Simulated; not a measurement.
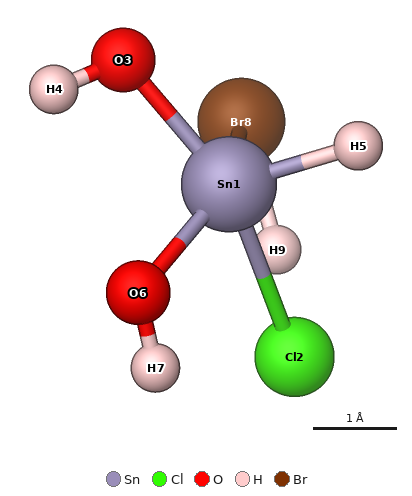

Figure 1. The input geometry (ball-and-stick view, seen at a tilt; atoms are numbered from 1 in the order of the input). Sticks mark near contacts. Bond lengths as drawn: Br–H 1.62 Å, Br–Sn 2.87 Å, Cl–Sn 2.67 Å, H–O 0.97 Å, H–Sn 1.70 Å and O–Sn 1.98 Å.

# SnH4BrClO2: molecular dynamics (part 1 of 3)

- system: SnH4BrClO2
- method: RKS B3LYP-D4/def2-SVP

It belongs to a series of runs on one base structure; here: dynamics from the highest image of the converged band. Figures and captions count atoms from 1; the log counts them from 0 in places.

The input:
```yaml
crystal:
  periodic: [false, false, false]
  atoms:
    - { symbol: Sn, position_ang: [0.145394, 0.215779, -0.108922] }
    - { symbol: Cl, position_ang: [-0.803304, 0.323183, 2.38315] }
    - { symbol: O, position_ang: [1.714566, -0.061974, -1.287765] }
    - { symbol: H, position_ang: [1.89155, -1.014331, -1.346776] }
    - { symbol: H, position_ang: [-0.862559, 1.437832, -0.732169] }
    - { symbol: O, position_ang: [-0.390125, -1.695205, -0.08197] }
    - { symbol: H, position_ang: [-0.902114, -1.900881, 0.714411] }
    - { symbol: Br, position_ang: [1.869992, 1.821773, 1.52081] }
    - { symbol: H, position_ang: [0.595599, 1.246123, 2.340929] }
basis:
  gaussian: { orbitals: def2-SVP }
hamiltonian:
  xc: b3lyp
  dispersion: d4
md:
  timestep: 0.5
  n_steps: 200
  ensemble: nve
  temperature: 100.0
  initial_velocities: maxwell_boltzmann
  seed: 3856
```

Launched with:
```bash
dft run input.yaml --threads 4 --pin off --max-ram 5120MiB --backend cpu --events-out ev --progress --plain --runs-dir out
```

Output:
```
Engine: dft, aarch64-unknown-linux-gnu
Functional definition: B3LYP
  parameter a0 = 0.2
  parameter ax = 0.72
  parameter ac = 0.81
  exchange = (1 - a0 - ax)*slater_x + ax*b88_x + a0*exact_x
  correlation = (1 - ac)*vwn_rpa_c + ac*lyp_c
1367 factors; integrals over basis functions are off by at most 2.6e-4 eV
mean field evaluation 1: about -92537.5870 eV, gradient 7.5e1 eV
mean field evaluation 2: about -92459.4623 eV, gradient 1.9e2 eV
mean field evaluation 4: about -92547.2368 eV, gradient 2.1e1 eV
mean field evaluation 8: about -92548.0566 eV, gradient 4.7e-1 eV
mean field evaluation 16: about -92548.0572 eV, gradient 2.5e-5 eV
mean field -92548.05719287 eV, -3401.0783705118 hartree, gradient 2.5e-5 eV, S^2 0.000000; 0 other end points of the search recorded, 0 dependent functions left out
the calculation of the forces begins
reference -92548.05746301 eV, -3401.0783804391 hartree; 47, 47 occupied and 77, 77 virtual orbitals, 1367 factors
md step     0: t =     0.00 fs  T =   100.0 K  F+E_penalty+E_count = -92548.48337793 eV  E_kin = 0.090482 eV  conserved = -92548.39289593 eV  (29 SCF iters)
these checks for a lower state are left out or cut short: starts, cluster_reference, orbital_swaps, neighbouring_geometries, increment
1367 factors; integrals over basis functions are off by at most 2.6e-4 eV
mean field -92548.05235455 eV, -3401.0781927069 hartree, gradient 9.9e-6 eV, S^2 0.000000; 0 other end points of the search recorded, 0 dependent functions left out
the calculation of the forces begins
reference -92548.05262518 eV, -3401.0782026523 hartree; 47, 47 occupied and 77, 77 virtual orbitals, 1367 factors
md step     1: t =     0.50 fs  T =    94.9 K  F+E_penalty+E_count = -92548.47860374 eV  E_kin = 0.085908 eV  conserved = -92548.39269538 eV  (34 SCF iters)
[... from here on the SCF iterations and repeated set-up lines of each step are left out, up to the last step ...]
md step     2: t =     1.00 fs  T =    82.3 K  F+E_penalty+E_count = -92548.46683277 eV  E_kin = 0.074497 eV  conserved = -92548.39233605 eV  (34 SCF iters)
md step     3: t =     1.50 fs  T =    68.0 K  F+E_penalty+E_count = -92548.45350537 eV  E_kin = 0.061520 eV  conserved = -92548.39198489 eV  (34 SCF iters)
md step     4: t =     2.00 fs  T =    57.8 K  F+E_penalty+E_count = -92548.44407312 eV  E_kin = 0.052309 eV  conserved = -92548.39176386 eV  (26 SCF iters)
md step     5: t =     2.50 fs  T =    55.6 K  F+E_penalty+E_count = -92548.44201443 eV  E_kin = 0.050280 eV  conserved = -92548.39173433 eV  (26 SCF iters)
md step     6: t =     3.00 fs  T =    61.8 K  F+E_penalty+E_count = -92548.44779624 eV  E_kin = 0.055893 eV  conserved = -92548.39190277 eV  (26 SCF iters)
md step     7: t =     3.50 fs  T =    73.5 K  F+E_penalty+E_count = -92548.45876323 eV  E_kin = 0.066541 eV  conserved = -92548.39222220 eV  (27 SCF iters)
md step     8: t =     4.00 fs  T =    85.5 K  F+E_penalty+E_count = -92548.46993336 eV  E_kin = 0.077345 eV  conserved = -92548.39258812 eV  (34 SCF iters)
md step     9: t =     4.50 fs  T =    91.6 K  F+E_penalty+E_count = -92548.47571639 eV  E_kin = 0.082871 eV  conserved = -92548.39284576 eV  (34 SCF iters)
md step    10: t =     5.00 fs  T =    87.9 K  F+E_penalty+E_count = -92548.47236769 eV  E_kin = 0.079532 eV  conserved = -92548.39283600 eV  (34 SCF iters)
md step    11: t =     5.50 fs  T =    75.0 K  F+E_penalty+E_count = -92548.46037231 eV  E_kin = 0.067873 eV  conserved = -92548.39249930 eV  (34 SCF iters)
md step    12: t =     6.00 fs  T =    58.8 K  F+E_penalty+E_count = -92548.44517255 eV  E_kin = 0.053190 eV  conserved = -92548.39198275 eV  (34 SCF iters)
md step    13: t =     6.50 fs  T =    47.7 K  F+E_penalty+E_count = -92548.43477114 eV  E_kin = 0.043160 eV  conserved = -92548.39161068 eV  (26 SCF iters)
md step    14: t =     7.00 fs  T =    47.7 K  F+E_penalty+E_count = -92548.43483149 eV  E_kin = 0.043180 eV  conserved = -92548.39165181 eV  (26 SCF iters)
md step    15: t =     7.50 fs  T =    58.2 K  F+E_penalty+E_count = -92548.44473217 eV  E_kin = 0.052658 eV  conserved = -92548.39207431 eV  (27 SCF iters)
md step    16: t =     8.00 fs  T =    72.3 K  F+E_penalty+E_count = -92548.45802942 eV  E_kin = 0.065453 eV  conserved = -92548.39257623 eV  (35 SCF iters)
md step    17: t =     8.50 fs  T =    81.8 K  F+E_penalty+E_count = -92548.46690460 eV  E_kin = 0.074052 eV  conserved = -92548.39285288 eV  (34 SCF iters)
md step    18: t =     9.00 fs  T =    81.8 K  F+E_penalty+E_count = -92548.46679839 eV  E_kin = 0.073998 eV  conserved = -92548.39280007 eV  (30 SCF iters)
md step    19: t =     9.50 fs  T =    72.6 K  F+E_penalty+E_count = -92548.45818023 eV  E_kin = 0.065674 eV  conserved = -92548.39250659 eV  (34 SCF iters)
md step    20: t =    10.00 fs  T =    58.8 K  F+E_penalty+E_count = -92548.44536110 eV  E_kin = 0.053223 eV  conserved = -92548.39213785 eV  (35 SCF iters)
md step    21: t =    10.50 fs  T =    46.6 K  F+E_penalty+E_count = -92548.43398560 eV  E_kin = 0.042144 eV  conserved = -92548.39184132 eV  (27 SCF iters)
md step    22: t =    11.00 fs  T =    40.9 K  F+E_penalty+E_count = -92548.42868238 eV  E_kin = 0.036974 eV  conserved = -92548.39170881 eV  (26 SCF iters)
md step    23: t =    11.50 fs  T =    43.9 K  F+E_penalty+E_count = -92548.43153901 eV  E_kin = 0.039763 eV  conserved = -92548.39177554 eV  (26 SCF iters)
md step    24: t =    12.00 fs  T =    54.7 K  F+E_penalty+E_count = -92548.44150540 eV  E_kin = 0.049482 eV  conserved = -92548.39202347 eV  (27 SCF iters)
md step    25: t =    12.50 fs  T =    68.9 K  F+E_penalty+E_count = -92548.45469506 eV  E_kin = 0.062314 eV  conserved = -92548.39238081 eV  (35 SCF iters)
md step    26: t =    13.00 fs  T =    80.5 K  F+E_penalty+E_count = -92548.46559385 eV  E_kin = 0.072876 eV  conserved = -92548.39271791 eV  (33 SCF iters)
md step    27: t =    13.50 fs  T =    84.3 K  F+E_penalty+E_count = -92548.46915732 eV  E_kin = 0.076288 eV  conserved = -92548.39286890 eV  (34 SCF iters)
md step    28: t =    14.00 fs  T =    78.1 K  F+E_penalty+E_count = -92548.46337705 eV  E_kin = 0.070672 eV  conserved = -92548.39270509 eV  (34 SCF iters)
md step    29: t =    14.50 fs  T =    65.1 K  F+E_penalty+E_count = -92548.45112126 eV  E_kin = 0.058867 eV  conserved = -92548.39225430 eV  (33 SCF iters)
md step    30: t =    15.00 fs  T =    52.8 K  F+E_penalty+E_count = -92548.43950569 eV  E_kin = 0.047741 eV  conserved = -92548.39176489 eV  (27 SCF iters)
md step    31: t =    15.50 fs  T =    49.1 K  F+E_penalty+E_count = -92548.43603511 eV  E_kin = 0.044460 eV  conserved = -92548.39157498 eV  (27 SCF iters)
md step    32: t =    16.00 fs  T =    57.2 K  F+E_penalty+E_count = -92548.44358375 eV  E_kin = 0.051753 eV  conserved = -92548.39183048 eV  (27 SCF iters)
md step    33: t =    16.50 fs  T =    72.9 K  F+E_penalty+E_count = -92548.45827059 eV  E_kin = 0.065926 eV  conserved = -92548.39234455 eV  (34 SCF iters)
md step    34: t =    17.00 fs  T =    87.8 K  F+E_penalty+E_count = -92548.47219480 eV  E_kin = 0.079422 eV  conserved = -92548.39277231 eV  (35 SCF iters)
md step    35: t =    17.50 fs  T =    94.7 K  F+E_penalty+E_count = -92548.47857738 eV  E_kin = 0.085689 eV  conserved = -92548.39288858 eV  (35 SCF iters)
md step    36: t =    18.00 fs  T =    91.3 K  F+E_penalty+E_count = -92548.47528357 eV  E_kin = 0.082589 eV  conserved = -92548.39269458 eV  (35 SCF iters)
md step    37: t =    18.50 fs  T =    80.3 K  F+E_penalty+E_count = -92548.46501588 eV  E_kin = 0.072681 eV  conserved = -92548.39233467 eV  (35 SCF iters)
md step    38: t =    19.00 fs  T =    67.7 K  F+E_penalty+E_count = -92548.45320798 eV  E_kin = 0.061230 eV  conserved = -92548.39197794 eV  (30 SCF iters)
md step    39: t =    19.50 fs  T =    59.3 K  F+E_penalty+E_count = -92548.44538865 eV  E_kin = 0.053638 eV  conserved = -92548.39175031 eV  (26 SCF iters)
md step    40: t =    20.00 fs  T =    59.0 K  F+E_penalty+E_count = -92548.44513671 eV  E_kin = 0.053420 eV  conserved = -92548.39171673 eV  (26 SCF iters)
md step    41: t =    20.50 fs  T =    67.5 K  F+E_penalty+E_count = -92548.45298290 eV  E_kin = 0.061096 eV  conserved = -92548.39188646 eV  (26 SCF iters)
md step    42: t =    21.00 fs  T =    81.8 K  F+E_penalty+E_count = -92548.46625697 eV  E_kin = 0.074044 eV  conserved = -92548.39221328 eV  (34 SCF iters)
md step    43: t =    21.50 fs  T =    96.5 K  F+E_penalty+E_count = -92548.47987488 eV  E_kin = 0.087284 eV  conserved = -92548.39259042 eV  (33 SCF iters)
md step    44: t =    22.00 fs  T =   105.3 K  F+E_penalty+E_count = -92548.48809718 eV  E_kin = 0.095240 eV  conserved = -92548.39285724 eV  (34 SCF iters)
md step    45: t =    22.50 fs  T =   104.1 K  F+E_penalty+E_count = -92548.48707363 eV  E_kin = 0.094226 eV  conserved = -92548.39284768 eV  (34 SCF iters)
md step    46: t =    23.00 fs  T =    93.8 K  F+E_penalty+E_count = -92548.47732752 eV  E_kin = 0.084827 eV  conserved = -92548.39250017 eV  (34 SCF iters)
md step    47: t =    23.50 fs  T =    80.2 K  F+E_penalty+E_count = -92548.46449382 eV  E_kin = 0.072522 eV  conserved = -92548.39197231 eV  (34 SCF iters)
md step    48: t =    24.00 fs  T =    72.0 K  F+E_penalty+E_count = -92548.45675598 eV  E_kin = 0.065150 eV  conserved = -92548.39160631 eV  (34 SCF iters)
md step    49: t =    24.50 fs  T =    75.2 K  F+E_penalty+E_count = -92548.45969054 eV  E_kin = 0.068015 eV  conserved = -92548.39167556 eV  (27 SCF iters)
md step    50: t =    25.00 fs  T =    88.5 K  F+E_penalty+E_count = -92548.47225316 eV  E_kin = 0.080121 eV  conserved = -92548.39213244 eV  (34 SCF iters)
md step    51: t =    25.50 fs  T =   104.8 K  F+E_penalty+E_count = -92548.48748649 eV  E_kin = 0.094835 eV  conserved = -92548.39265101 eV  (33 SCF iters)
md step    52: t =    26.00 fs  T =   115.4 K  F+E_penalty+E_count = -92548.49731846 eV  E_kin = 0.104399 eV  conserved = -92548.39291898 eV  (34 SCF iters)
md step    53: t =    26.50 fs  T =   115.5 K  F+E_penalty+E_count = -92548.49732662 eV  E_kin = 0.104485 eV  conserved = -92548.39284126 eV  (34 SCF iters)
md step    54: t =    27.00 fs  T =   105.9 K  F+E_penalty+E_count = -92548.48837561 eV  E_kin = 0.095853 eV  conserved = -92548.39252221 eV  (34 SCF iters)
md step    55: t =    27.50 fs  T =    91.8 K  F+E_penalty+E_count = -92548.47519901 eV  E_kin = 0.083062 eV  conserved = -92548.39213727 eV  (34 SCF iters)
md step    56: t =    28.00 fs  T =    79.4 K  F+E_penalty+E_count = -92548.46372294 eV  E_kin = 0.071885 eV  conserved = -92548.39183774 eV  (34 SCF iters)
md step    57: t =    28.50 fs  T =    74.0 K  F+E_penalty+E_count = -92548.45864631 eV  E_kin = 0.066931 eV  conserved = -92548.39171494 eV  (30 SCF iters)
md step    58: t =    29.00 fs  T =    77.5 K  F+E_penalty+E_count = -92548.46192146 eV  E_kin = 0.070121 eV  conserved = -92548.39180006 eV  (26 SCF iters)
md step    59: t =    29.50 fs  T =    88.6 K  F+E_penalty+E_count = -92548.47222191 eV  E_kin = 0.080154 eV  conserved = -92548.39206841 eV  (26 SCF iters)
md step    60: t =    30.00 fs  T =   102.7 K  F+E_penalty+E_count = -92548.48536567 eV  E_kin = 0.092930 eV  conserved = -92548.39243534 eV  (34 SCF iters)
md step    61: t =    30.50 fs  T =   113.8 K  F+E_penalty+E_count = -92548.49572484 eV  E_kin = 0.102969 eV  conserved = -92548.39275618 eV  (34 SCF iters)
md step    62: t =    31.00 fs  T =   116.8 K  F+E_penalty+E_count = -92548.49855581 eV  E_kin = 0.105700 eV  conserved = -92548.39285555 eV  (34 SCF iters)
md step    63: t =    31.50 fs  T =   110.6 K  F+E_penalty+E_count = -92548.49268127 eV  E_kin = 0.100062 eV  conserved = -92548.39261938 eV  (33 SCF iters)
md step    64: t =    32.00 fs  T =    99.4 K  F+E_penalty+E_count = -92548.48207232 eV  E_kin = 0.089950 eV  conserved = -92548.39212257 eV  (33 SCF iters)
md step    65: t =    32.50 fs  T =    91.6 K  F+E_penalty+E_count = -92548.47450228 eV  E_kin = 0.082838 eV  conserved = -92548.39166427 eV  (27 SCF iters)
md step    66: t =    33.00 fs  T =    94.4 K  F+E_penalty+E_count = -92548.47696491 eV  E_kin = 0.085385 eV  conserved = -92548.39157964 eV  (26 SCF iters)
md step    67: t =    33.50 fs  T =   109.2 K  F+E_penalty+E_count = -92548.49072967 eV  E_kin = 0.098786 eV  conserved = -92548.39194332 eV  (26 SCF iters)
md step    68: t =    34.00 fs  T =   130.1 K  F+E_penalty+E_count = -92548.51025720 eV  E_kin = 0.117762 eV  conserved = -92548.39249538 eV  (35 SCF iters)
md step    69: t =    34.50 fs  T =   148.2 K  F+E_penalty+E_count = -92548.52700817 eV  E_kin = 0.134125 eV  conserved = -92548.39288282 eV  (33 SCF iters)
md step    70: t =    35.00 fs  T =   156.7 K  F+E_penalty+E_count = -92548.53474648 eV  E_kin = 0.141819 eV  conserved = -92548.39292753 eV  (34 SCF iters)
md step    71: t =    35.50 fs  T =   154.4 K  F+E_penalty+E_count = -92548.53240978 eV  E_kin = 0.139733 eV  conserved = -92548.39267709 eV  (34 SCF iters)
md step    72: t =    36.00 fs  T =   145.1 K  F+E_penalty+E_count = -92548.52358159 eV  E_kin = 0.131285 eV  conserved = -92548.39229688 eV  (34 SCF iters)
md step    73: t =    36.50 fs  T =   134.9 K  F+E_penalty+E_count = -92548.51403605 eV  E_kin = 0.122083 eV  conserved = -92548.39195302 eV  (35 SCF iters)
md step    74: t =    37.00 fs  T =   129.7 K  F+E_penalty+E_count = -92548.50911643 eV  E_kin = 0.117358 eV  conserved = -92548.39175890 eV  (26 SCF iters)
md step    75: t =    37.50 fs  T =   132.7 K  F+E_penalty+E_count = -92548.51187361 eV  E_kin = 0.120107 eV  conserved = -92548.39176637 eV  (26 SCF iters)
md step    76: t =    38.00 fs  T =   143.9 K  F+E_penalty+E_count = -92548.52218718 eV  E_kin = 0.130216 eV  conserved = -92548.39197091 eV  (25 SCF iters)
md step    77: t =    38.50 fs  T =   159.7 K  F+E_penalty+E_count = -92548.53684088 eV  E_kin = 0.144530 eV  conserved = -92548.39231132 eV  (30 SCF iters)
md step    78: t =    39.00 fs  T =   174.5 K  F+E_penalty+E_count = -92548.55055354 eV  E_kin = 0.157888 eV  conserved = -92548.39266539 eV  (34 SCF iters)
md step    79: t =    39.50 fs  T =   182.5 K  F+E_penalty+E_count = -92548.55796894 eV  E_kin = 0.165104 eV  conserved = -92548.39286521 eV  (34 SCF iters)
md step    80: t =    40.00 fs  T =   180.7 K  F+E_penalty+E_count = -92548.55628110 eV  E_kin = 0.163520 eV  conserved = -92548.39276143 eV  (34 SCF iters)
md step    81: t =    40.50 fs  T =   171.4 K  F+E_penalty+E_count = -92548.54742039 eV  E_kin = 0.155078 eV  conserved = -92548.39234270 eV  (34 SCF iters)
md step    82: t =    41.00 fs  T =   161.6 K  F+E_penalty+E_count = -92548.53802553 eV  E_kin = 0.146202 eV  conserved = -92548.39182352 eV  (35 SCF iters)
md step    83: t =    41.50 fs  T =   159.7 K  F+E_penalty+E_count = -92548.53606862 eV  E_kin = 0.144517 eV  conserved = -92548.39155153 eV  (26 SCF iters)
md step    84: t =    42.00 fs  T =   170.1 K  F+E_penalty+E_count = -92548.54567099 eV  E_kin = 0.153941 eV  conserved = -92548.39172986 eV  (27 SCF iters)
md step    85: t =    42.50 fs  T =   190.0 K  F+E_penalty+E_count = -92548.56413278 eV  E_kin = 0.171906 eV  conserved = -92548.39222669 eV  (35 SCF iters)
md step    86: t =    43.00 fs  T =   211.3 K  F+E_penalty+E_count = -92548.58385241 eV  E_kin = 0.191150 eV  conserved = -92548.39270215 eV  (35 SCF iters)
md step    87: t =    43.50 fs  T =   226.0 K  F+E_penalty+E_count = -92548.59736264 eV  E_kin = 0.204467 eV  conserved = -92548.39289524 eV  (34 SCF iters)
md step    88: t =    44.00 fs  T =   230.5 K  F+E_penalty+E_count = -92548.60136715 eV  E_kin = 0.208599 eV  conserved = -92548.39276776 eV  (34 SCF iters, 3 dispersion substeps)
md step    89: t =    44.50 fs  T =   226.7 K  F+E_penalty+E_count = -92548.59752719 eV  E_kin = 0.205082 eV  conserved = -92548.39244553 eV  (34 SCF iters, 3 dispersion substeps)
md step    90: t =    45.00 fs  T =   219.5 K  F+E_penalty+E_count = -92548.59067215 eV  E_kin = 0.198576 eV  conserved = -92548.39209623 eV  (34 SCF iters, 3 dispersion substeps)
md step    91: t =    45.50 fs  T =   214.8 K  F+E_penalty+E_count = -92548.58621073 eV  E_kin = 0.194359 eV  conserved = -92548.39185197 eV  (34 SCF iters, 3 dispersion substeps)
md step    92: t =    46.00 fs  T =   216.9 K  F+E_penalty+E_count = -92548.58799800 eV  E_kin = 0.196212 eV  conserved = -92548.39178582 eV  (27 SCF iters, 3 dispersion substeps)
md step    93: t =    46.50 fs  T =   226.8 K  F+E_penalty+E_count = -92548.59710879 eV  E_kin = 0.205194 eV  conserved = -92548.39191465 eV  (35 SCF iters, 3 dispersion substeps)
```

Run time: the B3LYP-D4/def2-SVP dynamics run behind this (9 atoms in its input) took 8.8 min of wall time on 4 threads of Arm Neoverse V1, with a peak memory of 0.35 GiB. The host was shared, so the time is rough. The program was a development build.
